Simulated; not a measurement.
## Run report: HfF4, molecular dynamics (part 1 of 4)

System: HfF4.
Method: RKS PBE/def2-SVP.

It belongs to a series of runs on one base structure; here: dynamics from the last frame of an earlier run. Figures and captions count atoms from 1; the log counts them from 0 in places.

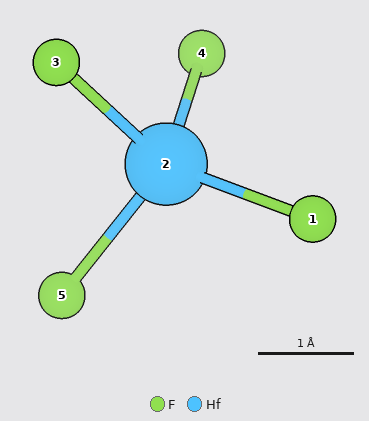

*The input geometry (ball-and-stick view, seen at a tilt; atoms are numbered from 1 in the order of the input). Sticks mark near contacts.*

Bond lengths as drawn: F–Hf 1.91 to 1.92 Å.

**Input file**
```yaml
crystal:
  periodic: [false, false, false]
  atoms:
    - { symbol: F, position_ang: [-0.896719, -0.189898, 1.700186] }
    - { symbol: Hf, position_ang: [-0.007132, -0.006806, 0.020897] }
    - { symbol: F, position_ang: [1.632977, -0.995553, -0.019943] }
    - { symbol: F, position_ang: [-0.964891, -0.730967, -1.472109] }
    - { symbol: F, position_ang: [0.431402, 1.781685, -0.515691] }
basis:
  gaussian: { orbitals: def2-SVP }
hamiltonian:
  xc: pbe
md:
  timestep: 1.0
  n_steps: 150
  ensemble: nvt_langevin
  temperature: 300.0
  initial_velocities: maxwell_boltzmann
  seed: 23002
  friction: 0.001
```

Hardware: 1 thread of Arm Neoverse V2, 24 GiB of memory available, shared host.

Launched with:
```bash
dft run input.yaml --threads 1 --pin off --max-ram 2048MiB --backend cpu --events-out ev --progress --plain --runs-dir out
```

**The program's output**
```
Engine: dft, aarch64-unknown-linux-gnu
Functional definition: PBE
  parameter kappa = 0.804
  parameter beta = 0.06672455060314922
  exchange = pbe_x(kappa = kappa, mu = beta*pi^2/3)
  correlation = pbe_c(beta = beta)
906 factors; their error is unknown
mean field evaluation 1: about -12158.0139 eV, gradient 6.9e1 eV
mean field evaluation 2: about -12084.3222 eV, gradient 2.2e2 eV
mean field evaluation 4: about -12165.3983 eV, gradient 8.7e0 eV
mean field evaluation 8: about -12165.5317 eV, gradient 1.3e-1 eV
mean field evaluation 16: about -12165.4472 eV, gradient 4.8e-4 eV
mean field -12165.44720526 eV, -447.0719387571 hartree, gradient 2.0e-5 eV, S^2 0.000000; 0 other end points of the search recorded, 0 dependent functions left out
the calculation of the forces begins
reference -12165.44727483 eV, -447.0719413138 hartree; 24, 24 occupied and 64, 64 virtual orbitals, 906 factors
md step     0: t =     0.00 fs  T =   240.0 K  F+E_penalty+E_count = -12165.44720526 eV  E_kin = 0.155112 eV  (26 SCF iters)
these checks for a lower state are left out or cut short: starts, cluster_reference, orbital_swaps, neighbouring_geometries, increment
906 factors; their error is unknown
mean field -12165.44711512 eV, -447.0719354443 hartree, gradient 5.3e-6 eV, S^2 0.000000; 0 other end points of the search recorded, 0 dependent functions left out
the calculation of the forces begins
reference -12165.44718464 eV, -447.0719379992 hartree; 24, 24 occupied and 64, 64 virtual orbitals, 906 factors
md step     1: t =     1.00 fs  T =   235.9 K  F+E_penalty+E_count = -12165.44711512 eV  E_kin = 0.152457 eV  (29 SCF iters)
[... from here on the SCF iterations and repeated set-up lines of each step are left out, up to the last step ...]
md step     2: t =     2.00 fs  T =   231.0 K  F+E_penalty+E_count = -12165.44603860 eV  E_kin = 0.149266 eV  (29 SCF iters)
md step     3: t =     3.00 fs  T =   225.8 K  F+E_penalty+E_count = -12165.44401650 eV  E_kin = 0.145939 eV  (29 SCF iters)
md step     4: t =     4.00 fs  T =   214.7 K  F+E_penalty+E_count = -12165.44119063 eV  E_kin = 0.138754 eV  (29 SCF iters)
md step     5: t =     5.00 fs  T =   215.6 K  F+E_penalty+E_count = -12165.43763218 eV  E_kin = 0.139368 eV  (29 SCF iters)
md step     6: t =     6.00 fs  T =   216.1 K  F+E_penalty+E_count = -12165.43339306 eV  E_kin = 0.139656 eV  (29 SCF iters)
md step     7: t =     7.00 fs  T =   220.0 K  F+E_penalty+E_count = -12165.42863901 eV  E_kin = 0.142216 eV  (28 SCF iters)
md step     8: t =     8.00 fs  T =   216.3 K  F+E_penalty+E_count = -12165.42370459 eV  E_kin = 0.139776 eV  (29 SCF iters)
md step     9: t =     9.00 fs  T =   206.8 K  F+E_penalty+E_count = -12165.41874777 eV  E_kin = 0.133647 eV  (29 SCF iters)
md step    10: t =    10.00 fs  T =   209.7 K  F+E_penalty+E_count = -12165.41397332 eV  E_kin = 0.135526 eV  (29 SCF iters)
md step    11: t =    11.00 fs  T =   203.3 K  F+E_penalty+E_count = -12165.40965285 eV  E_kin = 0.131383 eV  (29 SCF iters)
md step    12: t =    12.00 fs  T =   203.5 K  F+E_penalty+E_count = -12165.40604221 eV  E_kin = 0.131510 eV  (28 SCF iters)
md step    13: t =    13.00 fs  T =   203.4 K  F+E_penalty+E_count = -12165.40349559 eV  E_kin = 0.131452 eV  (29 SCF iters)
md step    14: t =    14.00 fs  T =   201.9 K  F+E_penalty+E_count = -12165.40208698 eV  E_kin = 0.130482 eV  (29 SCF iters)
md step    15: t =    15.00 fs  T =   206.9 K  F+E_penalty+E_count = -12165.40183557 eV  E_kin = 0.133717 eV  (28 SCF iters)
md step    16: t =    16.00 fs  T =   204.1 K  F+E_penalty+E_count = -12165.40267411 eV  E_kin = 0.131908 eV  (27 SCF iters)
md step    17: t =    17.00 fs  T =   206.6 K  F+E_penalty+E_count = -12165.40450833 eV  E_kin = 0.133534 eV  (29 SCF iters)
md step    18: t =    18.00 fs  T =   219.7 K  F+E_penalty+E_count = -12165.40699021 eV  E_kin = 0.141983 eV  (44 SCF iters)
md step    19: t =    19.00 fs  T =   225.5 K  F+E_penalty+E_count = -12165.40953570 eV  E_kin = 0.145761 eV  (28 SCF iters)
md step    20: t =    20.00 fs  T =   226.5 K  F+E_penalty+E_count = -12165.41205410 eV  E_kin = 0.146384 eV  (28 SCF iters)
md step    21: t =    21.00 fs  T =   225.6 K  F+E_penalty+E_count = -12165.41450072 eV  E_kin = 0.145781 eV  (29 SCF iters)
md step    22: t =    22.00 fs  T =   238.4 K  F+E_penalty+E_count = -12165.41670524 eV  E_kin = 0.154071 eV  (28 SCF iters)
md step    23: t =    23.00 fs  T =   248.6 K  F+E_penalty+E_count = -12165.41842748 eV  E_kin = 0.160647 eV  (28 SCF iters)
md step    24: t =    24.00 fs  T =   243.5 K  F+E_penalty+E_count = -12165.41930589 eV  E_kin = 0.157391 eV  (29 SCF iters)
md step    25: t =    25.00 fs  T =   231.9 K  F+E_penalty+E_count = -12165.41913586 eV  E_kin = 0.149890 eV  (29 SCF iters)
md step    26: t =    26.00 fs  T =   231.4 K  F+E_penalty+E_count = -12165.41785134 eV  E_kin = 0.149582 eV  (29 SCF iters)
md step    27: t =    27.00 fs  T =   227.7 K  F+E_penalty+E_count = -12165.41544231 eV  E_kin = 0.147192 eV  (29 SCF iters)
md step    28: t =    28.00 fs  T =   223.9 K  F+E_penalty+E_count = -12165.41214740 eV  E_kin = 0.144689 eV  (29 SCF iters)
md step    29: t =    29.00 fs  T =   221.3 K  F+E_penalty+E_count = -12165.40816130 eV  E_kin = 0.143052 eV  (29 SCF iters)
md step    30: t =    30.00 fs  T =   210.4 K  F+E_penalty+E_count = -12165.40359266 eV  E_kin = 0.135960 eV  (29 SCF iters)
md step    31: t =    31.00 fs  T =   210.0 K  F+E_penalty+E_count = -12165.39865284 eV  E_kin = 0.135747 eV  (29 SCF iters)
md step    32: t =    32.00 fs  T =   196.8 K  F+E_penalty+E_count = -12165.39367783 eV  E_kin = 0.127162 eV  (29 SCF iters)
md step    33: t =    33.00 fs  T =   190.7 K  F+E_penalty+E_count = -12165.38888860 eV  E_kin = 0.123282 eV  (29 SCF iters)
md step    34: t =    34.00 fs  T =   197.2 K  F+E_penalty+E_count = -12165.38451788 eV  E_kin = 0.127464 eV  (29 SCF iters)
md step    35: t =    35.00 fs  T =   191.9 K  F+E_penalty+E_count = -12165.38076977 eV  E_kin = 0.124043 eV  (29 SCF iters)
md step    36: t =    36.00 fs  T =   184.3 K  F+E_penalty+E_count = -12165.37777676 eV  E_kin = 0.119130 eV  (29 SCF iters)
md step    37: t =    37.00 fs  T =   183.3 K  F+E_penalty+E_count = -12165.37586118 eV  E_kin = 0.118494 eV  (29 SCF iters)
md step    38: t =    38.00 fs  T =   173.8 K  F+E_penalty+E_count = -12165.37491410 eV  E_kin = 0.112328 eV  (29 SCF iters)
md step    39: t =    39.00 fs  T =   176.8 K  F+E_penalty+E_count = -12165.37481586 eV  E_kin = 0.114260 eV  (29 SCF iters)
md step    40: t =    40.00 fs  T =   169.1 K  F+E_penalty+E_count = -12165.37584739 eV  E_kin = 0.109263 eV  (29 SCF iters)
md step    41: t =    41.00 fs  T =   181.2 K  F+E_penalty+E_count = -12165.37820872 eV  E_kin = 0.117140 eV  (29 SCF iters)
md step    42: t =    42.00 fs  T =   186.8 K  F+E_penalty+E_count = -12165.38161765 eV  E_kin = 0.120719 eV  (29 SCF iters)
md step    43: t =    43.00 fs  T =   192.3 K  F+E_penalty+E_count = -12165.38562223 eV  E_kin = 0.124277 eV  (29 SCF iters)
md step    44: t =    44.00 fs  T =   201.1 K  F+E_penalty+E_count = -12165.39006460 eV  E_kin = 0.129989 eV  (29 SCF iters)
md step    45: t =    45.00 fs  T =   209.9 K  F+E_penalty+E_count = -12165.39484871 eV  E_kin = 0.135682 eV  (29 SCF iters)
md step    46: t =    46.00 fs  T =   207.4 K  F+E_penalty+E_count = -12165.39971775 eV  E_kin = 0.134060 eV  (29 SCF iters)
md step    47: t =    47.00 fs  T =   213.9 K  F+E_penalty+E_count = -12165.40445797 eV  E_kin = 0.138260 eV  (29 SCF iters)
md step    48: t =    48.00 fs  T =   216.8 K  F+E_penalty+E_count = -12165.40891052 eV  E_kin = 0.140103 eV  (29 SCF iters)
md step    49: t =    49.00 fs  T =   218.8 K  F+E_penalty+E_count = -12165.41290353 eV  E_kin = 0.141386 eV  (43 SCF iters)
md step    50: t =    50.00 fs  T =   223.3 K  F+E_penalty+E_count = -12165.41622396 eV  E_kin = 0.144329 eV  (28 SCF iters)
md step    51: t =    51.00 fs  T =   228.8 K  F+E_penalty+E_count = -12165.41859361 eV  E_kin = 0.147870 eV  (29 SCF iters)
md step    52: t =    52.00 fs  T =   240.0 K  F+E_penalty+E_count = -12165.41985564 eV  E_kin = 0.155143 eV  (29 SCF iters)
md step    53: t =    53.00 fs  T =   246.9 K  F+E_penalty+E_count = -12165.42001357 eV  E_kin = 0.159579 eV  (29 SCF iters)
md step    54: t =    54.00 fs  T =   242.1 K  F+E_penalty+E_count = -12165.41903851 eV  E_kin = 0.156481 eV  (28 SCF iters)
md step    55: t =    55.00 fs  T =   251.9 K  F+E_penalty+E_count = -12165.41689910 eV  E_kin = 0.162787 eV  (28 SCF iters)
md step    56: t =    56.00 fs  T =   250.8 K  F+E_penalty+E_count = -12165.41375340 eV  E_kin = 0.162093 eV  (29 SCF iters)
md step    57: t =    57.00 fs  T =   241.3 K  F+E_penalty+E_count = -12165.41023033 eV  E_kin = 0.155980 eV  (29 SCF iters)
md step    58: t =    58.00 fs  T =   234.3 K  F+E_penalty+E_count = -12165.40667829 eV  E_kin = 0.151411 eV  (29 SCF iters)
md step    59: t =    59.00 fs  T =   231.6 K  F+E_penalty+E_count = -12165.40318769 eV  E_kin = 0.149690 eV  (29 SCF iters)
md step    60: t =    60.00 fs  T =   219.5 K  F+E_penalty+E_count = -12165.40009746 eV  E_kin = 0.141845 eV  (29 SCF iters)
md step    61: t =    61.00 fs  T =   214.6 K  F+E_penalty+E_count = -12165.39773727 eV  E_kin = 0.138672 eV  (29 SCF iters)
md step    62: t =    62.00 fs  T =   222.8 K  F+E_penalty+E_count = -12165.39641833 eV  E_kin = 0.143990 eV  (29 SCF iters)
md step    63: t =    63.00 fs  T =   218.1 K  F+E_penalty+E_count = -12165.39635138 eV  E_kin = 0.140957 eV  (29 SCF iters)
md step    64: t =    64.00 fs  T =   222.9 K  F+E_penalty+E_count = -12165.39760605 eV  E_kin = 0.144057 eV  (29 SCF iters)
md step    65: t =    65.00 fs  T =   234.3 K  F+E_penalty+E_count = -12165.40020377 eV  E_kin = 0.151455 eV  (29 SCF iters)
md step    66: t =    66.00 fs  T =   234.5 K  F+E_penalty+E_count = -12165.40398595 eV  E_kin = 0.151584 eV  (29 SCF iters)
md step    67: t =    67.00 fs  T =   251.3 K  F+E_penalty+E_count = -12165.40877737 eV  E_kin = 0.162386 eV  (29 SCF iters)
md step    68: t =    68.00 fs  T =   257.3 K  F+E_penalty+E_count = -12165.41441673 eV  E_kin = 0.166275 eV  (29 SCF iters)
md step    69: t =    69.00 fs  T =   272.6 K  F+E_penalty+E_count = -12165.42053393 eV  E_kin = 0.176168 eV  (29 SCF iters)
md step    70: t =    70.00 fs  T =   282.4 K  F+E_penalty+E_count = -12165.42674602 eV  E_kin = 0.182546 eV  (29 SCF iters)
md step    71: t =    71.00 fs  T =   283.0 K  F+E_penalty+E_count = -12165.43266463 eV  E_kin = 0.182872 eV  (29 SCF iters)
md step    72: t =    72.00 fs  T =   283.6 K  F+E_penalty+E_count = -12165.43811323 eV  E_kin = 0.183292 eV  (29 SCF iters)
md step    73: t =    73.00 fs  T =   293.9 K  F+E_penalty+E_count = -12165.44290592 eV  E_kin = 0.189928 eV  (29 SCF iters)
md step    74: t =    74.00 fs  T =   305.8 K  F+E_penalty+E_count = -12165.44684824 eV  E_kin = 0.197639 eV  (29 SCF iters)
md step    75: t =    75.00 fs  T =   312.5 K  F+E_penalty+E_count = -12165.44982998 eV  E_kin = 0.201979 eV  (28 SCF iters)
md step    76: t =    76.00 fs  T =   315.2 K  F+E_penalty+E_count = -12165.45176454 eV  E_kin = 0.203698 eV  (28 SCF iters)
md step    77: t =    77.00 fs  T =   314.4 K  F+E_penalty+E_count = -12165.45255390 eV  E_kin = 0.203175 eV  (28 SCF iters)
md step    78: t =    78.00 fs  T =   322.2 K  F+E_penalty+E_count = -12165.45220250 eV  E_kin = 0.208244 eV  (29 SCF iters)
md step    79: t =    79.00 fs  T =   323.2 K  F+E_penalty+E_count = -12165.45087978 eV  E_kin = 0.208909 eV  (45 SCF iters)
md step    80: t =    80.00 fs  T =   309.7 K  F+E_penalty+E_count = -12165.44892752 eV  E_kin = 0.200133 eV  (28 SCF iters)
md step    81: t =    81.00 fs  T =   312.9 K  F+E_penalty+E_count = -12165.44652490 eV  E_kin = 0.202219 eV  (28 SCF iters)
md step    82: t =    82.00 fs  T =   293.8 K  F+E_penalty+E_count = -12165.44382889 eV  E_kin = 0.189907 eV  (29 SCF iters)
md step    83: t =    83.00 fs  T =   289.9 K  F+E_penalty+E_count = -12165.44111005 eV  E_kin = 0.187355 eV  (29 SCF iters)
md step    84: t =    84.00 fs  T =   282.3 K  F+E_penalty+E_count = -12165.43857486 eV  E_kin = 0.182471 eV  (28 SCF iters)
md step    85: t =    85.00 fs  T =   278.4 K  F+E_penalty+E_count = -12165.43644515 eV  E_kin = 0.179953 eV  (29 SCF iters)
md step    86: t =    86.00 fs  T =   271.6 K  F+E_penalty+E_count = -12165.43463316 eV  E_kin = 0.175554 eV  (29 SCF iters)
md step    87: t =    87.00 fs  T =   270.6 K  F+E_penalty+E_count = -12165.43322414 eV  E_kin = 0.174858 eV  (28 SCF iters)
md step    88: t =    88.00 fs  T =   277.7 K  F+E_penalty+E_count = -12165.43253148 eV  E_kin = 0.179480 eV  (27 SCF iters)
md step    89: t =    89.00 fs  T =   284.8 K  F+E_penalty+E_count = -12165.43244614 eV  E_kin = 0.184093 eV  (28 SCF iters)
md step    90: t =    90.00 fs  T =   280.3 K  F+E_penalty+E_count = -12165.43273024 eV  E_kin = 0.181158 eV  (28 SCF iters)
md step    91: t =    91.00 fs  T =   282.2 K  F+E_penalty+E_count = -12165.43360704 eV  E_kin = 0.182375 eV  (27 SCF iters)
md step    92: t =    92.00 fs  T =   293.1 K  F+E_penalty+E_count = -12165.43520848 eV  E_kin = 0.189415 eV  (27 SCF iters)
md step    93: t =    93.00 fs  T =   293.5 K  F+E_penalty+E_count = -12165.43742913 eV  E_kin = 0.189664 eV  (28 SCF iters)
md step    94: t =    94.00 fs  T =   292.7 K  F+E_penalty+E_count = -12165.44009708 eV  E_kin = 0.189163 eV  (28 SCF iters)
md step    95: t =    95.00 fs  T =   286.8 K  F+E_penalty+E_count = -12165.44302019 eV  E_kin = 0.185335 eV  (28 SCF iters)
md step    96: t =    96.00 fs  T =   298.0 K  F+E_penalty+E_count = -12165.44613484 eV  E_kin = 0.192605 eV  (28 SCF iters)
md step    97: t =    97.00 fs  T =   300.1 K  F+E_penalty+E_count = -12165.44934628 eV  E_kin = 0.193974 eV  (29 SCF iters)
md step    98: t =    98.00 fs  T =   302.1 K  F+E_penalty+E_count = -12165.45245691 eV  E_kin = 0.195258 eV  (28 SCF iters)
md step    99: t =    99.00 fs  T =   304.8 K  F+E_penalty+E_count = -12165.45512696 eV  E_kin = 0.196981 eV  (29 SCF iters)
md step   100: t =   100.00 fs  T =   304.4 K  F+E_penalty+E_count = -12165.45708729 eV  E_kin = 0.196730 eV  (29 SCF iters)
md step   101: t =   101.00 fs  T =   295.0 K  F+E_penalty+E_count = -12165.45814479 eV  E_kin = 0.190639 eV  (29 SCF iters)
md step   102: t =   102.00 fs  T =   297.6 K  F+E_penalty+E_count = -12165.45824244 eV  E_kin = 0.192322 eV  (29 SCF iters)
md step   103: t =   103.00 fs  T =   284.5 K  F+E_penalty+E_count = -12165.45739415 eV  E_kin = 0.183855 eV  (29 SCF iters)
md step   104: t =   104.00 fs  T =   275.2 K  F+E_penalty+E_count = -12165.45552403 eV  E_kin = 0.177859 eV  (28 SCF iters)
md step   105: t =   105.00 fs  T =   264.6 K  F+E_penalty+E_count = -12165.45258363 eV  E_kin = 0.170979 eV  (29 SCF iters)
md step   106: t =   106.00 fs  T =   260.7 K  F+E_penalty+E_count = -12165.44863884 eV  E_kin = 0.168515 eV  (29 SCF iters)
md step   107: t =   107.00 fs  T =   254.5 K  F+E_penalty+E_count = -12165.44396908 eV  E_kin = 0.164482 eV  (29 SCF iters)
md step   108: t =   108.00 fs  T =   245.5 K  F+E_penalty+E_count = -12165.43873299 eV  E_kin = 0.158655 eV  (29 SCF iters)
md step   109: t =   109.00 fs  T =   234.0 K  F+E_penalty+E_count = -12165.43297693 eV  E_kin = 0.151232 eV  (29 SCF iters)
md step   110: t =   110.00 fs  T =   232.4 K  F+E_penalty+E_count = -12165.42692321 eV  E_kin = 0.150183 eV  (29 SCF iters)
md step   111: t =   111.00 fs  T =   222.5 K  F+E_penalty+E_count = -12165.42071948 eV  E_kin = 0.143794 eV  (45 SCF iters)
md step   112: t =   112.00 fs  T =   211.0 K  F+E_penalty+E_count = -12165.41491024 eV  E_kin = 0.136351 eV  (29 SCF iters)
md step   113: t =   113.00 fs  T =   207.0 K  F+E_penalty+E_count = -12165.41017718 eV  E_kin = 0.133791 eV  (30 SCF iters)
md step   114: t =   114.00 fs  T =   195.5 K  F+E_penalty+E_count = -12165.40655869 eV  E_kin = 0.126355 eV  (30 SCF iters)
md step   115: t =   115.00 fs  T =   183.6 K  F+E_penalty+E_count = -12165.40401973 eV  E_kin = 0.118663 eV  (30 SCF iters)
md step   116: t =   116.00 fs  T =   193.5 K  F+E_penalty+E_count = -12165.40290186 eV  E_kin = 0.125070 eV  (30 SCF iters)
md step   117: t =   117.00 fs  T =   193.9 K  F+E_penalty+E_count = -12165.40320666 eV  E_kin = 0.125328 eV  (30 SCF iters)
md step   118: t =   118.00 fs  T =   201.5 K  F+E_penalty+E_count = -12165.40446667 eV  E_kin = 0.130237 eV  (29 SCF iters)
md step   119: t =   119.00 fs  T =   210.1 K  F+E_penalty+E_count = -12165.40655341 eV  E_kin = 0.135782 eV  (29 SCF iters)
md step   120: t =   120.00 fs  T =   222.3 K  F+E_penalty+E_count = -12165.40914822 eV  E_kin = 0.143680 eV  (29 SCF iters)
md step   121: t =   121.00 fs  T =   226.0 K  F+E_penalty+E_count = -12165.41192126 eV  E_kin = 0.146035 eV  (29 SCF iters)
md step   122: t =   122.00 fs  T =   229.2 K  F+E_penalty+E_count = -12165.41486427 eV  E_kin = 0.148154 eV  (29 SCF iters)
md step   123: t =   123.00 fs  T =   232.1 K  F+E_penalty+E_count = -12165.41784418 eV  E_kin = 0.149990 eV  (29 SCF iters)
md step   124: t =   124.00 fs  T =   241.2 K  F+E_penalty+E_count = -12165.42039744 eV  E_kin = 0.155890 eV  (29 SCF iters)
md step   125: t =   125.00 fs  T =   244.4 K  F+E_penalty+E_count = -12165.42206344 eV  E_kin = 0.157952 eV  (29 SCF iters)
md step   126: t =   126.00 fs  T =   244.3 K  F+E_penalty+E_count = -12165.42263476 eV  E_kin = 0.157872 eV  (29 SCF iters)
md step   127: t =   127.00 fs  T =   245.8 K  F+E_penalty+E_count = -12165.42194555 eV  E_kin = 0.158840 eV  (29 SCF iters)
md step   128: t =   128.00 fs  T =   255.3 K  F+E_penalty+E_count = -12165.41994151 eV  E_kin = 0.165016 eV  (28 SCF iters)
md step   129: t =   129.00 fs  T =   238.7 K  F+E_penalty+E_count = -12165.41651359 eV  E_kin = 0.154268 eV  (27 SCF iters)
md step   130: t =   130.00 fs  T =   223.9 K  F+E_penalty+E_count = -12165.41179890 eV  E_kin = 0.144676 eV  (28 SCF iters)
md step   131: t =   131.00 fs  T =   222.5 K  F+E_penalty+E_count = -12165.40603991 eV  E_kin = 0.143792 eV  (28 SCF iters)
md step   132: t =   132.00 fs  T =   221.7 K  F+E_penalty+E_count = -12165.39944719 eV  E_kin = 0.143280 eV  (28 SCF iters)
md step   133: t =   133.00 fs  T =   220.0 K  F+E_penalty+E_count = -12165.39219132 eV  E_kin = 0.142212 eV  (28 SCF iters)
md step   134: t =   134.00 fs  T =   205.5 K  F+E_penalty+E_count = -12165.38455591 eV  E_kin = 0.132814 eV  (28 SCF iters)
md step   135: t =   135.00 fs  T =   193.9 K  F+E_penalty+E_count = -12165.37707906 eV  E_kin = 0.125295 eV  (28 SCF iters)
md step   136: t =   136.00 fs  T =   182.2 K  F+E_penalty+E_count = -12165.37001641 eV  E_kin = 0.117760 eV  (28 SCF iters)
md step   137: t =   137.00 fs  T =   159.7 K  F+E_penalty+E_count = -12165.36352492 eV  E_kin = 0.103220 eV  (29 SCF iters)
md step   138: t =   138.00 fs  T =   155.4 K  F+E_penalty+E_count = -12165.35774665 eV  E_kin = 0.100435 eV  (28 SCF iters)
md step   139: t =   139.00 fs  T =   147.3 K  F+E_penalty+E_count = -12165.35271985 eV  E_kin = 0.095191 eV  (28 SCF iters)
md step   140: t =   140.00 fs  T =   139.0 K  F+E_penalty+E_count = -12165.34912748 eV  E_kin = 0.089844 eV  (29 SCF iters)
md step   141: t =   141.00 fs  T =   142.9 K  F+E_penalty+E_count = -12165.34737792 eV  E_kin = 0.092343 eV  (29 SCF iters)
md step   142: t =   142.00 fs  T =   143.8 K  F+E_penalty+E_count = -12165.34774386 eV  E_kin = 0.092915 eV  (29 SCF iters)
md step   143: t =   143.00 fs  T =   151.8 K  F+E_penalty+E_count = -12165.35030933 eV  E_kin = 0.098125 eV  (45 SCF iters)
md step   144: t =   144.00 fs  T =   160.9 K  F+E_penalty+E_count = -12165.35447901 eV  E_kin = 0.103976 eV  (29 SCF iters)
md step   145: t =   145.00 fs  T =   163.4 K  F+E_penalty+E_count = -12165.36007207 eV  E_kin = 0.105575 eV  (29 SCF iters)
md step   146: t =   146.00 fs  T =   175.6 K  F+E_penalty+E_count = -12165.36689373 eV  E_kin = 0.113487 eV  (29 SCF iters)
md step   147: t =   147.00 fs  T =   187.9 K  F+E_penalty+E_count = -12165.37433495 eV  E_kin = 0.121440 eV  (29 SCF iters)
md step   148: t =   148.00 fs  T =   203.8 K  F+E_penalty+E_count = -12165.38196139 eV  E_kin = 0.131729 eV  (29 SCF iters)
md step   149: t =   149.00 fs  T =   216.4 K  F+E_penalty+E_count = -12165.38955633 eV  E_kin = 0.139853 eV  (29 SCF iters)
these checks for a lower state are left out or cut short: starts, cluster_reference, orbital_swaps, neighbouring_geometries, increment
906 factors; their error is unknown
mean field evaluation 1184: about -12165.3969 eV, gradient 4.1e-4 eV
mean field -12165.39687370 eV, -447.0700891062 hartree, gradient 5.2e-6 eV, S^2 0.000000; 0 other end points of the search recorded, 0 dependent functions left out
the calculation of the forces begins
reference -12165.39694366 eV, -447.0700916775 hartree; 24, 24 occupied and 64, 64 virtual orbitals, 906 factors
906 factors; their error is unknown
mean field -12165.39687370 eV, -447.0700891062 hartree, gradient 5.2e-6 eV, S^2 0.000000; 1 other end points of the search recorded, 0 dependent functions left out
the calculation of the forces begins
reference -12165.39694366 eV, -447.0700916775 hartree; 24, 24 occupied and 64, 64 virtual orbitals, 906 factors
md step   150: t =   150.00 fs  T =   221.9 K  F+E_penalty+E_count = -12165.39687370 eV  E_kin = 0.143421 eV  (44 SCF iters)
```

The PBE/def2-SVP dynamics run behind this (5 atoms in its input) took 6.6 min of wall time on one thread of Arm Neoverse V2. The machine was shared with other jobs. The program was a development build.
